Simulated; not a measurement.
# Geometry relaxation, with input and output: Co$_{2}$W$_{3}$ (part 1 of 2)

- system: Co$_{2}$W$_{3}$ (P1, 10 atoms in the cell)
- method: DFT PBE, scalar-relativistic, plane waves, PAW, no spin polarisation

The structure was made by a generator, so it may or may not be a known phase. Figures and captions count atoms from 1; the log counts them from 0 in places.

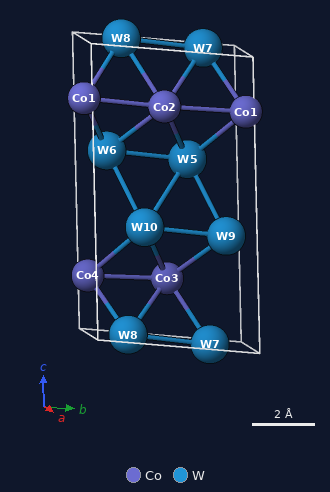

The input geometry (ball-and-stick view of the cell of the calculation, seen slightly off an axis; atoms are numbered from 1 in the order of the input). An atom can appear more than once, as a periodic image. Near neighbours in the periodic cell (some may lie outside the picture): Co has 4 Co at 2.66 to 2.77 Å and 8 W at 2.45 to 2.81 Å; W has 4 Co at 2.51 to 2.75 Å and 8 W at 2.69 to 3.04 Å; W has 8 Co at 2.45 to 2.81 Å and 4 W at 2.66 to 2.78 Å.

## Results in brief

```json
{"quantity": "outcome", "value": "converged"}
{"quantity": "space group (tolerance 0.01 Å)", "value": "P1 (1) → P-1 (2)"}
{"quantity": "electrons treated", "value": "152"}
{"quantity": "free energy", "value": "−82812.9231 eV"}
{"quantity": "Fermi energy", "value": "21.427 eV"}
{"quantity": "gap on the k-point mesh", "value": "none (metallic)"}
{"quantity": "pressure", "value": "0.02 GPa"}
{"quantity": "final volume", "value": "137.75 Å³"}
{"quantity": "largest force (length of the vector) at the end", "value": "0.027 eV/Å"}
{"quantity": "final cell", "value": "a = 2.677 Å, b = 5.354 Å, c = 9.796 Å, α = 97.90°, β = 97.87°, γ = 89.52°"}
{"quantity": "hardware", "value": "4 threads of Arm Neoverse V1, 24 GiB of memory available, shared host"}
{"quantity": "wall time", "value": "1.9 min (CPU time 7.7 min)"}
{"quantity": "peak memory", "value": "0.77 GiB"}
```

## Notes

The run has no spin polarisation, so a magnetic state may lie lower. Spin–orbit coupling is left out, which matters for W.

## Input
```yaml
crystal:
  lattice:
    - [-1.9083656304, 1.9404016732, 0.0470179934]
    - [-3.806298467, -3.8703981854, 0.0722570886]
    - [1.6934224737, 0.0251339173, 9.4521151906]
  atoms:
    - { symbol: Co, position: [0.9051907757, 0.9595953097, 0.8101075164] }
    - { symbol: Co, position: [0.9144328203, 0.4552241693, 0.8050603659] }
    - { symbol: Co, position: [0.0708735249, 0.5429674566, 0.196508239] }
    - { symbol: Co, position: [0.0755013096, 0.0508069439, 0.1838399508] }
    - { symbol: W, position: [0.3004011805, 0.6588849025, 0.6127343455] }
    - { symbol: W, position: [0.3109628505, 0.1595635358, 0.6196703353] }
    - { symbol: W, position: [0.4924733646, 0.750033136, -0.0002488052] }
    - { symbol: W, position: [0.526612255, 0.2411308331, 0.0103322251] }
    - { symbol: W, position: [0.7064275999, 0.8422450841, 0.3779955147] }
    - { symbol: W, position: [0.6971243189, 0.3395486291, 0.3840003125] }
basis:
  ecutwfc: 420
kpoints:
  mp_grid: { grid: [8, 4, 2] }
hamiltonian:
  xc: pbe
scf:
  occupations: { method: gaussian, width: 0.2 }
  lower_state_search: "off"
output:
  forces: true
  stress: true
  eigenvalues: true
relax:
  adjacent_minimum: "off"
  f_tol: 0.025
  max_steps: 60
  cell: { stress_tol: 0.25 }
```

Command:
```bash
dft run input.yaml --threads 4 --pin off --max-ram 8192MiB --backend cpu --events-out ev --progress --plain --runs-dir out
```

## The program's output
```
Engine: dft, aarch64-unknown-linux-gnu
Pseudopotentials: kind: paw
Pseudopotential: Co, paw, valence charge 17, recommended cutoff 420 eV (normal), Co.paw
Pseudopotential: W, paw, valence charge 14, recommended cutoff 420 eV (normal), W.paw
Functional definition: PBE
  parameter kappa = 0.804
  parameter beta = 0.06672455060314922
  exchange = pbe_x(kappa = kappa, mu = beta*pi^2/3)
  correlation = pbe_c(beta = beta)
Crystal: 10 atoms, lattice volume = 140.170 Å³
Basis set: ecut = 420 eV, 2753 PW (Γ), exchange–correlation on 40×80×144 points (8 copies of the dense FFT grid, shifted against one another)
Bands: 92, of which v1, the nominal top of the filled ones, is band 76 counted from 1 (75 counted from 0)
Symmetry: 1 space group operations
Space group: P1 (ITA 1), of the structure as read, at distance tolerance 5.2e-5 Å
k-points: 36 of 64 (time reversal used)
Non-local potential: Co, projectors of the file, l = 0: 3, l = 1: 2, l = 2: 3, l = 3: 1
Non-local potential: W, projectors of the file, l = 0: 3, l = 1: 2, l = 2: 2, l = 3: 1
PAW form: soft (Blöchl's): semilocal exchange-correlation on the pseudo side does not see the compensation charge
PAW one-centre angular grid: Co, 590 points (default); XC on 64 Gauss nodes
PAW one-centre angular grid: W, 590 points (default); XC on 64 Gauss nodes
Initial density: superposition of atomic densities (neutral atoms: chi_scale 0, normalization atom), corrected by the library's trained network
Initial wavefunctions: pseudopotential atomic-orbital guess
Functional: x = pbe(κ = 0.804, μ = 0.2195149727645171), c = pbe(β = 0.06672455060314922)
SCF iter   1: F=—  HF=-82812.445657 eV  |F-HF|=—  |Δ(HF+E_count)|=         —  Δρ=1.30e-2  dr2=6.55e-1  ethr=1.77e-3  ⟨swp⟩=5.1  Hψ=10524  notcnv=0
preconditioner: auto → Kerker (q_TF=auto, 2.765 Å⁻¹)  [metal: Δε(μ)=0.018 eV  Ē_g=4.559 eV  σ=0.200 eV  W_gap=0.05  n_scr=50 (ndim 8)  ℏωp=26.6 eV  f_vac=0.000  D(μ)=5.74/eV (n_scr^D=48)]
SCF iter   2: F=—  HF=-82812.423336 eV  |F-HF|=—  |Δ(HF+E_count)|=   2.23e-2  Δρ=5.55e-3  dr2=2.46e-1  ethr=4.31e-4  ⟨swp⟩=1.0  Hψ=3816  notcnv=0
SCF iter   3: F=—  HF=-82812.412788 eV  |F-HF|=—  |Δ(HF+E_count)|=   1.05e-2  Δρ=1.36e-3  dr2=2.25e-2  ethr=1.62e-4  ⟨swp⟩=1.0  Hψ=3138  notcnv=0
SCF iter   4: F=—  HF=-82812.411564 eV  |F-HF|=—  |Δ(HF+E_count)|=   1.22e-3  Δρ=4.94e-4  dr2=6.52e-4  ethr=1.48e-5  ⟨swp⟩=1.1  Hψ=3142  notcnv=0
SCF iter   5: F=—  HF=-82812.411469 eV  |F-HF|=—  |Δ(HF+E_count)|=   9.54e-5  Δρ=1.42e-4  dr2=2.65e-5  ethr=4.29e-7  ⟨swp⟩=2.0  Hψ=4359  notcnv=0
SCF iter   6: F=—  HF=-82812.411444 eV  |F-HF|=—  |Δ(HF+E_count)|=   2.44e-5  Δρ=9.53e-5  dr2=1.46e-5  ethr=1.74e-8  ⟨swp⟩=2.1  Hψ=5912  notcnv=0
SCF iter   7: F=—  HF=-82812.411443 eV  |F-HF|=—  |Δ(HF+E_count)|=   9.25e-7  Δρ=3.84e-5  dr2=1.24e-6  ethr=9.58e-9  ⟨swp⟩=1.1  Hψ=3140  notcnv=0
SCF iter   8: F=-82812.411443 eV  HF=-82812.411443 eV  |F-HF|=6.48e-8  |Δ(HF+E_count)|=   2.78e-8  Δρ=9.53e-6  dr2=9.99e-8  ethr=6.58e-11  ⟨swp⟩=8.3  Hψ=14366  notcnv=0
SCF 1 converged in 8 iterations: F = -82812.411443 eV  dr2 = 9.99e-8
  greatest PAW one-centre occupation: 1.000 electrons in one spin orbital (limit 2), on the Co atom at site 0 (counted from 0), in its partial waves of l = 0
relax step   1: F+E_penalty+E_count = -82812.41144311 eV  Δ(F+E_penalty+E_count) = +0.000e0 eV  max|allowed force component| = 1.530e0 eV/Å  Δτ_max = 0.0000 Å  P = -3.279 GPa  Ω = 140.170 Å³  (8 SCF iters, dr2 threshold 1.00e-7 eV, accepted)
Crystal: 10 atoms, lattice volume = 135.172 Å³
Basis set: ecut = 420 eV, 2665 PW (Γ), exchange–correlation on 40×80×144 points (8 copies of the dense FFT grid, shifted against one another)
Initial density: handed on by an earlier stage of this run
Initial wavefunctions: those handed on with the density
iter 1 solved again at ethr=8.23e-4 eV; its pass at ethr=3.10e-3 eV (dr2=1.25e0 eV) is discarded
SCF iter   1: F=—  HF=-82812.766328 eV  |F-HF|=—  |Δ(HF+E_count)|=         —  Δρ=1.92e-2  dr2=1.25e0  ethr=8.23e-4  ⟨swp⟩=1.0  Hψ=17085  notcnv=0
preconditioner: auto → Kerker (q_TF=auto, 2.782 Å⁻¹)  [metal: Δε(μ)=0.004 eV  Ē_g=4.810 eV  σ=0.200 eV  W_gap=0.01  n_scr=50 (ndim 8)  ℏωp=27.1 eV  f_vac=0.000  D(μ)=5.40/eV (n_scr^D=40)]
SCF iter   2: F=—  HF=-82812.704303 eV  |F-HF|=—  |Δ(HF+E_count)|=   6.20e-2  Δρ=1.06e-2  dr2=5.16e-1  ethr=8.22e-4  ⟨swp⟩=1.0  Hψ=3312  notcnv=0
SCF iter   3: F=—  HF=-82812.656594 eV  |F-HF|=—  |Δ(HF+E_count)|=   4.77e-2  Δρ=2.34e-3  dr2=2.44e-2  ethr=3.40e-4  ⟨swp⟩=1.1  Hψ=3315  notcnv=0
SCF iter   4: F=—  HF=-82812.654994 eV  |F-HF|=—  |Δ(HF+E_count)|=   1.60e-3  Δρ=1.07e-3  dr2=2.15e-3  ethr=1.60e-5  ⟨swp⟩=1.1  Hψ=3330  notcnv=0
SCF iter   5: F=—  HF=-82812.654773 eV  |F-HF|=—  |Δ(HF+E_count)|=   2.20e-4  Δρ=4.88e-4  dr2=4.08e-4  ethr=1.41e-6  ⟨swp⟩=2.0  Hψ=4587  notcnv=0
SCF iter   6: F=—  HF=-82812.654732 eV  |F-HF|=—  |Δ(HF+E_count)|=   4.08e-5  Δρ=1.19e-4  dr2=4.89e-5  ethr=2.68e-7  ⟨swp⟩=1.1  Hψ=3312  notcnv=0
SCF iter   7: F=—  HF=-82812.654728 eV  |F-HF|=—  |Δ(HF+E_count)|=   4.57e-6  Δρ=7.54e-5  dr2=7.27e-6  ethr=3.22e-8  ⟨swp⟩=2.0  Hψ=3993  notcnv=0
SCF iter   8: F=—  HF=-82812.654727 eV  |F-HF|=—  |Δ(HF+E_count)|=   5.02e-7  Δρ=3.24e-5  dr2=1.63e-6  ethr=4.78e-9  ⟨swp⟩=2.0  Hψ=4447  notcnv=0
SCF iter   9: F=-82812.654727 eV  HF=-82812.654727 eV  |F-HF|=1.24e-7  |Δ(HF+E_count)|=   8.36e-8  Δρ=6.54e-6  dr2=1.23e-7  ethr=6.58e-10  ⟨swp⟩=5.9  Hψ=12150  notcnv=0
SCF 2 converged in 9 iterations: F = -82812.654727 eV  dr2 = 1.23e-7
  greatest PAW one-centre occupation: 1.000 electrons in one spin orbital (limit 2), on the Co atom at site 3 (counted from 0), in its partial waves of l = 0
relax step   2: F+E_penalty+E_count = -82812.65472715 eV  Δ(F+E_penalty+E_count) = -2.433e-1 eV  max|allowed force component| = 1.384e0 eV/Å  Δτ_max = 0.1479 Å  P = +6.555 GPa  Ω = 135.172 Å³  energy of the carried Pulay correction = +3.124e-3 eV  (9 SCF iters, dr2 threshold 1.00e-6 eV, accepted)
Crystal: 10 atoms, lattice volume = 136.672 Å³
Basis set: ecut = 420 eV, 2689 PW (Γ), exchange–correlation on 40×80×144 points (8 copies of the dense FFT grid, shifted against one another)
iter 1 solved again at ethr=8.65e-4 eV; its pass at ethr=3.10e-3 eV (dr2=1.32e0 eV) is discarded
SCF iter   1: F=—  HF=-82812.921264 eV  |F-HF|=—  |Δ(HF+E_count)|=         —  Δρ=1.30e-2  dr2=1.32e0  ethr=8.65e-4  ⟨swp⟩=1.0  Hψ=13847  notcnv=0
preconditioner: auto → Kerker (q_TF=auto, 2.777 Å⁻¹)  [metal: Δε(μ)=0.033 eV  Ē_g=4.654 eV  σ=0.200 eV  W_gap=0.09  n_scr=52 (ndim 8)  ℏωp=27.0 eV  f_vac=0.000  D(μ)=4.23/eV (n_scr^D=18)]
SCF iter   2: F=—  HF=-82812.885631 eV  |F-HF|=—  |Δ(HF+E_count)|=   3.56e-2  Δρ=7.20e-3  dr2=5.80e-1  ethr=8.65e-4  ⟨swp⟩=1.0  Hψ=3312  notcnv=0
SCF iter   3: F=—  HF=-82812.855675 eV  |F-HF|=—  |Δ(HF+E_count)|=   3.00e-2  Δρ=1.75e-3  dr2=1.46e-2  ethr=3.81e-4  ⟨swp⟩=1.0  Hψ=3313  notcnv=0
SCF iter   4: F=—  HF=-82812.854718 eV  |F-HF|=—  |Δ(HF+E_count)|=   9.57e-4  Δρ=7.49e-4  dr2=8.63e-4  ethr=9.60e-6  ⟨swp⟩=1.1  Hψ=3339  notcnv=0
SCF iter   5: F=—  HF=-82812.854514 eV  |F-HF|=—  |Δ(HF+E_count)|=   2.04e-4  Δρ=1.91e-4  dr2=2.73e-5  ethr=5.68e-7  ⟨swp⟩=2.0  Hψ=4760  notcnv=0
SCF iter   6: F=—  HF=-82812.854518 eV  |F-HF|=—  |Δ(HF+E_count)|=   4.36e-6  Δρ=9.77e-5  dr2=1.54e-5  ethr=1.80e-8  ⟨swp⟩=2.0  Hψ=6057  notcnv=0  defer=1
SCF iter   7: F=—  HF=-82812.854517 eV  |F-HF|=—  |Δ(HF+E_count)|=   1.10e-6  Δρ=4.67e-5  dr2=1.07e-6  ethr=1.02e-8  ⟨swp⟩=1.3  Hψ=3336  notcnv=0  defer=1
SCF iter   8: F=-82812.854517 eV  HF=-82812.854517 eV  |F-HF|=1.24e-8  |Δ(HF+E_count)|=   3.71e-7  Δρ=6.45e-6  dr2=4.39e-8  ethr=6.58e-10  ⟨swp⟩=6.5  Hψ=13603  notcnv=0
SCF 3 converged in 8 iterations: F = -82812.854517 eV  dr2 = 4.39e-8
relax step   3: F+E_penalty+E_count = -82812.85451684 eV  Δ(F+E_penalty+E_count) = -1.998e-1 eV  max|allowed force component| = 8.419e-1 eV/Å  Δτ_max = 0.1017 Å  P = +2.584 GPa  Ω = 136.672 Å³  energy of the carried Pulay correction = +2.174e-3 eV  (8 SCF iters, dr2 threshold 1.00e-6 eV, accepted)
Crystal: 10 atoms, lattice volume = 137.907 Å³
Basis set: ecut = 420 eV, 2709 PW (Γ), exchange–correlation on 40×80×144 points (8 copies of the dense FFT grid, shifted against one another)
iter 1 solved again at ethr=1.35e-4 eV; its pass at ethr=3.10e-3 eV (dr2=2.06e-1 eV) is discarded
SCF iter   1: F=—  HF=-82812.935991 eV  |F-HF|=—  |Δ(HF+E_count)|=         —  Δρ=5.65e-3  dr2=2.00e-1  ethr=1.35e-4  ⟨swp⟩=1.0  Hψ=13636  notcnv=0
preconditioner: auto → Kerker (q_TF=auto, 2.773 Å⁻¹)  [metal: Δε(μ)=0.014 eV  Ē_g=4.638 eV  σ=0.200 eV  W_gap=0.04  n_scr=52 (ndim 8)  ℏωp=26.8 eV  f_vac=0.000  D(μ)=5.08/eV (n_scr^D=36)]
SCF iter   2: F=—  HF=-82812.927807 eV  |F-HF|=—  |Δ(HF+E_count)|=   8.18e-3  Δρ=3.21e-3  dr2=8.31e-2  ethr=1.31e-4  ⟨swp⟩=1.0  Hψ=3312  notcnv=0
SCF iter   3: F=—  HF=-82812.921759 eV  |F-HF|=—  |Δ(HF+E_count)|=   6.05e-3  Δρ=6.05e-4  dr2=1.78e-3  ethr=5.46e-5  ⟨swp⟩=1.1  Hψ=3314  notcnv=0
SCF iter   4: F=—  HF=-82812.921637 eV  |F-HF|=—  |Δ(HF+E_count)|=   1.23e-4  Δρ=3.16e-4  dr2=1.62e-4  ethr=1.17e-6  ⟨swp⟩=1.8  Hψ=4075  notcnv=0
SCF iter   5: F=—  HF=-82812.921600 eV  |F-HF|=—  |Δ(HF+E_count)|=   3.70e-5  Δρ=8.64e-5  dr2=1.57e-5  ethr=1.07e-7  ⟨swp⟩=2.0  Hψ=4489  notcnv=0
SCF iter   6: F=—  HF=-82812.921599 eV  |F-HF|=—  |Δ(HF+E_count)|=   1.16e-6  Δρ=3.59e-5  dr2=3.41e-6  ethr=1.04e-8  ⟨swp⟩=1.9  Hψ=4914  notcnv=0
SCF iter   7: F=-82812.921598 eV  HF=-82812.921598 eV  |F-HF|=1.48e-7  |Δ(HF+E_count)|=   2.21e-7  Δρ=1.94e-5  dr2=1.77e-7  ethr=6.58e-10  ⟨swp⟩=6.6  Hψ=13501  notcnv=0
SCF 4 converged in 7 iterations: F = -82812.921598 eV  dr2 = 1.77e-7
relax step   4: F+E_penalty+E_count = -82812.92159825 eV  Δ(F+E_penalty+E_count) = -6.708e-2 eV  max|allowed force component| = 2.627e-2 eV/Å  Δτ_max = 0.0426 Å  P = -0.278 GPa  Ω = 137.907 Å³  energy of the carried Pulay correction = +1.400e-3 eV  (7 SCF iters, dr2 threshold 1.00e-6 eV, accepted)
Crystal: 10 atoms, lattice volume = 137.815 Å³
Basis set: ecut = 420 eV, 2711 PW (Γ), exchange–correlation on 40×80×144 points (8 copies of the dense FFT grid, shifted against one another)
iter 1 solved again at ethr=3.66e-7 eV; its pass at ethr=3.10e-3 eV (dr2=5.56e-4 eV) is discarded
SCF iter   1: F=—  HF=-82812.922917 eV  |F-HF|=—  |Δ(HF+E_count)|=         —  Δρ=8.18e-4  dr2=3.93e-4  ethr=3.66e-7  ⟨swp⟩=3.0  Hψ=14973  notcnv=0
preconditioner: auto → Kerker (q_TF=auto, 2.773 Å⁻¹)  [metal: Δε(μ)=0.016 eV  Ē_g=4.639 eV  σ=0.200 eV  W_gap=0.04  n_scr=52 (ndim 8)  ℏωp=26.8 eV  f_vac=0.000  D(μ)=4.85/eV (n_scr^D=28)]
SCF iter   2: F=—  HF=-82812.922891 eV  |F-HF|=—  |Δ(HF+E_count)|=   2.63e-5  Δρ=4.85e-4  dr2=1.57e-4  ethr=2.58e-7  ⟨swp⟩=1.0  Hψ=3312  notcnv=0
SCF iter   3: F=—  HF=-82812.922888 eV  |F-HF|=—  |Δ(HF+E_count)|=   2.73e-6  Δρ=5.65e-5  dr2=2.26e-6  ethr=1.04e-7  ⟨swp⟩=1.2  Hψ=3332  notcnv=0
iter 4 did not close the SCF: its close was put off for the readings that it lacked (scf_convergence_deferred on its scf_iter line)
SCF iter   4: F=-82812.922888 eV  HF=-82812.922888 eV  |F-HF|=1.40e-7  |Δ(HF+E_count)|=   3.38e-7  Δρ=2.13e-5  dr2=3.33e-7  ethr=1.49e-9  ⟨swp⟩=2.4  Hψ=5310  notcnv=0
iter 5 did not close the SCF: its close was put off for the readings that it lacked (scf_convergence_deferred on its scf_iter line)
SCF iter   5: F=-82812.922888 eV  HF=-82812.922888 eV  |F-HF|=2.32e-8  |Δ(HF+E_count)|=   5.48e-8  Δρ=5.50e-6  dr2=2.96e-8  ethr=2.19e-10  ⟨swp⟩=2.2  Hψ=5525  notcnv=0
SCF iter   6: F=-82812.922888 eV  HF=-82812.922888 eV  |F-HF|=4.95e-9  |Δ(HF+E_count)|=   3.57e-9  Δρ=1.12e-6  dr2=5.79e-9  ethr=1.95e-11  ⟨swp⟩=2.3  Hψ=9417  notcnv=0
SCF 5 converged in 6 iterations: F = -82812.922888 eV  dr2 = 5.79e-9
  greatest PAW one-centre occupation: 1.000 electrons in one spin orbital (limit 2), on the Co atom at site 2 (counted from 0), in its partial waves of l = 0
relax step   5: F+E_penalty+E_count = -82812.92288826 eV  Δ(F+E_penalty+E_count) = -1.290e-3 eV  max|allowed force component| = 1.336e-2 eV/Å  Δτ_max = 0.0056 Å  P = -0.105 GPa  Ω = 137.815 Å³  energy of the carried Pulay correction = +1.458e-3 eV  (6 SCF iters, dr2 threshold 1.00e-6 eV, accepted)
Crystal: 10 atoms, lattice volume = 137.753 Å³
Basis set: ecut = 420 eV, 2707 PW (Γ), exchange–correlation on 40×80×144 points (8 copies of the dense FFT grid, shifted against one another)
iter 1 solved again at ethr=9.42e-7 eV; its pass at ethr=3.10e-3 eV (dr2=1.43e-3 eV) is discarded
SCF iter   1: F=—  HF=-82812.923800 eV  |F-HF|=—  |Δ(HF+E_count)|=         —  Δρ=1.65e-3  dr2=1.40e-3  ethr=9.42e-7  ⟨swp⟩=2.0  Hψ=16372  notcnv=0
preconditioner: auto → Kerker (q_TF=auto, 2.773 Å⁻¹)  [metal: Δε(μ)=0.022 eV  Ē_g=4.640 eV  σ=0.200 eV  W_gap=0.06  n_scr=52 (ndim 8)  ℏωp=26.8 eV  f_vac=0.000  D(μ)=4.80/eV (n_scr^D=28)]
SCF iter   2: F=—  HF=-82812.923803 eV  |F-HF|=—  |Δ(HF+E_count)|=   3.11e-6  Δρ=9.83e-4  dr2=5.47e-4  ethr=9.22e-7  ⟨swp⟩=1.0  Hψ=3312  notcnv=0
SCF iter   3: F=—  HF=-82812.923793 eV  |F-HF|=—  |Δ(HF+E_count)|=   9.46e-6  Δρ=8.88e-5  dr2=4.31e-6  ethr=3.60e-7  ⟨swp⟩=1.2  Hψ=3375  notcnv=0
SCF iter   4: F=—  HF=-82812.923802 eV  |F-HF|=—  |Δ(HF+E_count)|=   8.24e-6  Δρ=3.27e-5  dr2=5.09e-7  ethr=2.83e-9  ⟨swp⟩=2.0  Hψ=4832  notcnv=0
SCF iter   5: F=—  HF=-82812.923802 eV  |F-HF|=—  |Δ(HF+E_count)|=   2.26e-7  Δρ=9.57e-6  dr2=4.28e-8  ethr=3.35e-10  ⟨swp⟩=2.1  Hψ=5336  notcnv=0
SCF iter   6: F=—  HF=-82812.923802 eV  |F-HF|=—  |Δ(HF+E_count)|=   1.11e-8  Δρ=2.04e-6  dr2=5.05e-9  ethr=2.82e-11  ⟨swp⟩=2.0  Hψ=5573  notcnv=0
SCF iter   7: F=-82812.923802 eV  HF=-82812.923802 eV  |F-HF|=6.98e-10  |Δ(HF+E_count)|=  2.91e-10  Δρ=5.37e-7  dr2=8.59e-10  ethr=1.64e-12  ⟨swp⟩=5.0  Hψ=12227  notcnv=0
SCF 6 converged in 7 iterations: F = -82812.923802 eV  dr2 = 8.59e-10
relax step   6: F+E_penalty+E_count = -82812.92380180 eV  Δ(F+E_penalty+E_count) = -9.135e-4 eV  max|allowed force component| = 1.917e-2 eV/Å  Δτ_max = 0.0098 Å  P = +0.008 GPa  Ω = 137.753 Å³  energy of the carried Pulay correction = +1.497e-3 eV  (7 SCF iters, accepted)
Basis set: ecut = 420 eV, 2707 PW (Γ), exchange–correlation on 36×72×144 points (8 copies of the dense FFT grid, shifted against one another)
Initial wavefunctions: pseudopotential atomic-orbital guess (no wavefunctions were taken with the density)
iter 1 solved again at ethr=1.92e-7 eV; its pass at ethr=3.10e-3 eV (dr2=2.92e-4 eV) is discarded
SCF iter   1: F=—  HF=-82812.922652 eV  |F-HF|=—  |Δ(HF+E_count)|=         —  Δρ=4.16e-4  dr2=7.97e-6  ethr=1.92e-7  ⟨swp⟩=3.9  Hψ=19486  notcnv=0
preconditioner: auto → Kerker (q_TF=auto, 2.773 Å⁻¹)  [metal: Δε(μ)=0.023 eV  Ē_g=4.640 eV  σ=0.200 eV  W_gap=0.06  n_scr=52 (ndim 8)  ℏωp=26.8 eV  f_vac=0.000  D(μ)=4.80/eV (n_scr^D=28)]
SCF iter   2: F=—  HF=-82812.922979 eV  |F-HF|=—  |Δ(HF+E_count)|=   3.27e-4  Δρ=2.12e-4  dr2=2.34e-6  ethr=5.24e-9  ⟨swp⟩=2.0  Hψ=3969  notcnv=0
SCF iter   3: F=—  HF=-82812.923065 eV  |F-HF|=—  |Δ(HF+E_count)|=   8.57e-5  Δρ=1.61e-5  dr2=1.37e-7  ethr=1.54e-9  ⟨swp⟩=2.2  Hψ=4302  notcnv=0
SCF iter   4: F=—  HF=-82812.923065 eV  |F-HF|=—  |Δ(HF+E_count)|=   1.46e-7  Δρ=3.56e-6  dr2=1.11e-8  ethr=9.04e-11  ⟨swp⟩=2.1  Hψ=3999  notcnv=0
iter 5 did not close the SCF: its close was put off for the readings that it lacked (scf_convergence_deferred on its scf_iter line)
SCF iter   5: F=-82812.923065 eV  HF=-82812.923065 eV  |F-HF|=9.02e-10  |Δ(HF+E_count)|=  7.28e-10  Δρ=9.06e-7  dr2=1.00e-9  ethr=7.28e-12  ⟨swp⟩=1.5  Hψ=3540  notcnv=0
SCF iter   6: F=-82812.923065 eV  HF=-82812.923065 eV  |F-HF|=7.28e-11  |Δ(HF+E_count)|=  2.47e-10  Δρ=2.21e-7  dr2=5.54e-11  ethr=1.00e-12  ⟨swp⟩=2.8  Hψ=10240  notcnv=0
SCF 7 converged in 6 iterations: F = -82812.923065 eV  dr2 = 5.54e-11
  greatest PAW one-centre occupation: 1.000 electrons in one spin orbital (limit 2), on the Co atom at site 1 (counted from 0), in its partial waves of l = 0
relax step   7: F+E_penalty+E_count = -82812.92306503 eV  Δ(F+E_penalty+E_count) = +7.368e-4 eV  max|allowed force component| = 1.922e-2 eV/Å  Δτ_max = 0.0000 Å  P = +0.015 GPa  Ω = 137.753 Å³  stress off target by 1.83e-1 GPa  SCF on the basis re-selected at this cell (its energy is not comparable with the rows above)  (6 SCF iters)
```

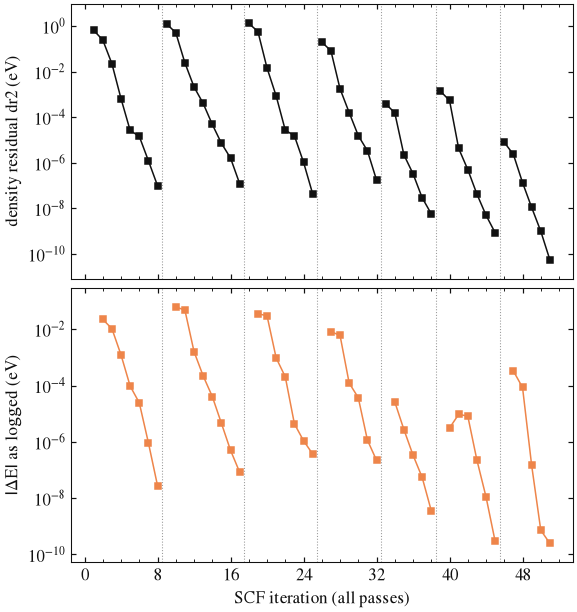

Convergence of the self-consistent field: density residual dr2 and size of the energy change against the SCF iteration. The dotted lines part the SCF passes of the relaxation: geometry steps, rejected trials and re-solves on a re-selected basis. The 7 passes take 6 to 9 iterations each, 51 in all.
